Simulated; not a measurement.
# In2O3: relaxing the atoms

The task, for In2O3: 5 runs in a chain (relaxing the atoms).

Method: DFT r2SCAN, scalar-relativistic, plane waves, PAW.

## Step 1: The system as given

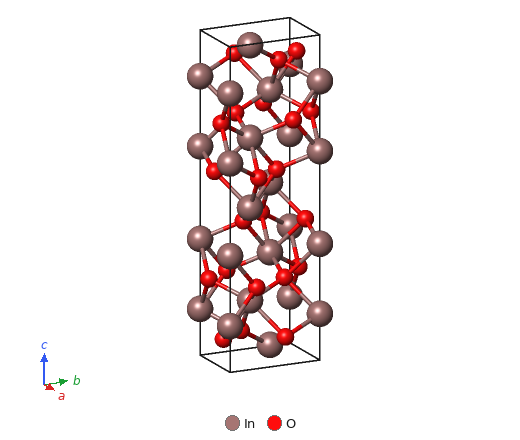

Start, viewed slightly off an axis; indium brown, oxygen red. The cell drawn here is the conventional one.

Coordinates:

```xyz
10
Lattice="2.7654 1.5966 4.8560 -2.7654 1.5966 4.8560 0.0000 -3.1932 4.8560" Properties=species:S:1:pos:R:3 pbc="T T T"
In    0.0000    0.0000    5.2094
In    0.0000    0.0000    2.0746
In    0.0000    0.0000    9.3585
In    0.0000    0.0000   12.4933
O    -1.1311    1.5966    8.4979
O    -0.8171   -1.7779    8.4979
O     1.9483    0.1813    8.4979
O     1.1311   -1.5966    6.0700
O     0.8171    1.7779    6.0700
O    -1.9483   -0.1813    6.0700
```

## Step 2: Relaxing the atoms: In2O3, no spin

input.yaml

```yaml
crystal:
  lattice:
    - [2.76539171, 1.59659964, 4.85596712]
    - [-2.76539171, 1.59659964, 4.85596712]
    - [0.0, -3.19319929, 4.85596712]
  atoms:
    - { symbol: In, position: [0.3575925, 0.3575925, 0.3575925] }
    - { symbol: In, position: [0.1424075, 0.1424075, 0.1424075] }
    - { symbol: In, position: [0.6424075, 0.6424075, 0.6424075] }
    - { symbol: In, position: [0.8575925, 0.8575925, 0.8575925] }
    - { symbol: O, position: [0.5454853, 0.9545147, 0.2499999] }
    - { symbol: O, position: [0.2500001, 0.5454853, 0.9545146] }
    - { symbol: O, position: [0.9545147, 0.25, 0.5454852] }
    - { symbol: O, position: [0.4545147, 0.0454852, 0.7500001] }
    - { symbol: O, position: [0.7499999, 0.4545147, 0.0454854] }
    - { symbol: O, position: [0.0454853, 0.7499999, 0.4545147] }
scf:
  occupations: { method: fixed }
output:
  forces: true
  stress: true
  write_density: true
  write_potential: true
  elf: true
  volumetric_format: npy
hamiltonian:
  xc: r2scan
kpoints:
  mp_grid: { grid: [5, 5, 5] }
relax:
  f_tol: 0.01
```

The run is started by

```
> dft run input.yaml --threads 8 --pin off --max-ram 18432MiB --backend cpu --events-out ev --progress --plain --runs-dir out
```

Log, cut to the lines that bear on the results:

```text
Warning: the atoms were moved onto the symmetric positions of the space group found under crystal.symmetry.tolerance 1.0e-5 (fractional; no operation is sought that the atoms, as they stand in a round, miss by more than twice it, and no atom is moved by as much as it), and the run uses [...]
Warning: output.stress: scf.convergence.dr2_threshold = 1e-7 eV (the SCF's general default) is looser than the 1e-9 eV advised for a printed stress (1e-10 eV for each atom of the cell: 10). What an SCF threshold leaves in a stress goes as its square root, and in the free energy as the [...]
Warning: RAYON_NUM_THREADS=8 ignored (pool sized by the plan → 8); use --threads N
[...]
Pseudopotentials: kind: paw
Pseudopotential: In, paw, valence charge 13, recommended cutoff 500 eV (meta_gga), In.paw
Pseudopotential: O, paw, valence charge 6, recommended cutoff 500 eV (meta_gga), O.paw
Functional definition: r2SCAN
[...]
Crystal: 10 atoms, lattice volume = 128.641 Å³
[...]
        0.000000      -0.000000      -1.056997
  P = ⅓ Tr σ = -1.6285 GPa (-16.285 kbar)
--- Band table (eV; the first three rows and the last of 19) ---
[...]
--- Relaxed structure (5 steps of the walk, 5 accepted, 0 SCFs on fresh bases) ---
  F+E_penalty+E_count = -25861.46247056 eV   max|allowed force component| = 1.279e-3 eV/Å
  atoms:
    - { symbol: In, position: [0.3571192962510105, 0.3571192962510105, 0.3571192962510105] }
    - { symbol: In, position: [0.14288070374898953, 0.14288070374898953, 0.1428807037489895] }
    - { symbol: In, position: [0.6428807037489896, 0.6428807037489896, 0.6428807037489895] }
    - { symbol: In, position: [0.8571192962510106, 0.8571192962510106, 0.8571192962510104] }
    - { symbol: O, position: [0.5466519591458106, 0.9533480408541897, 0.2499999999999999] }
    - { symbol: O, position: [0.25, 0.5466519591458104, 0.9533480408541894] }
    - { symbol: O, position: [0.9533480408541897, 0.2500000000000003, 0.5466519591458106] }
    - { symbol: O, position: [0.45334804085418956, 0.046651959145810495, 0.75] }
    - { symbol: O, position: [0.7500000000000001, 0.4533480408541896, 0.046651959145810495] }
    - { symbol: O, position: [0.04665195914581055, 0.75, 0.45334804085418945] }
```

Run time: 11 s. Hardware: 8 threads of Intel Xeon 6975P-C (Granite Rapids), shared host; peak memory 1.2 GiB.

Relaxation path:

```csv
step,E - E(step 1) (eV/cell),largest force component (eV/Å)
1,0.0000,0.0626
2,-0.0007,0.0532
3,-0.0019,0.0018
4,-0.0019,0.0018
5,-0.0019,0.0013
```

Step 1 is the start.

Axes a, b and c in the maps are those of this run's conventional cell (a, b, c = 5.531, 5.531, 14.568 Å).

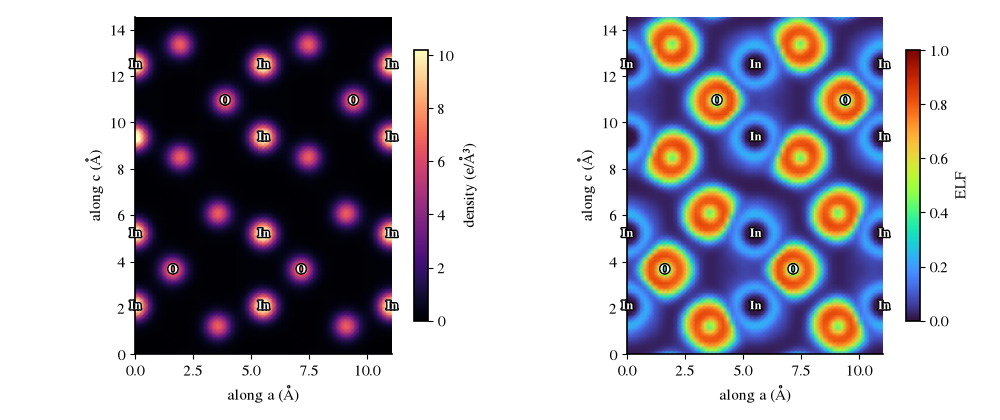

Density (left) and ELF (right) in a lattice plane of the grid's cell (edges 5.53 and 14.57 Å, at 0.000 of the third edge), which holds In and O. Only atoms in the plane are labelled; the density scale stops at 10.19 e/Å³. Both are smooth fields of the valence electrons: close to the nuclei they are not physical.

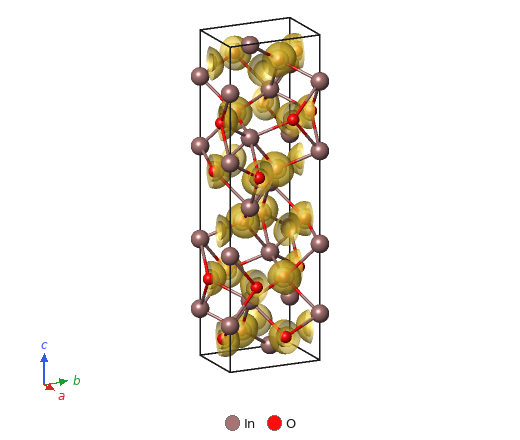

Surface of ELF = 0.78, drawn in one cell.

Outside the cores ELF peaks at 0.84 in the shell around O, 0.6 Å from O.

[end of part 1 of 3]
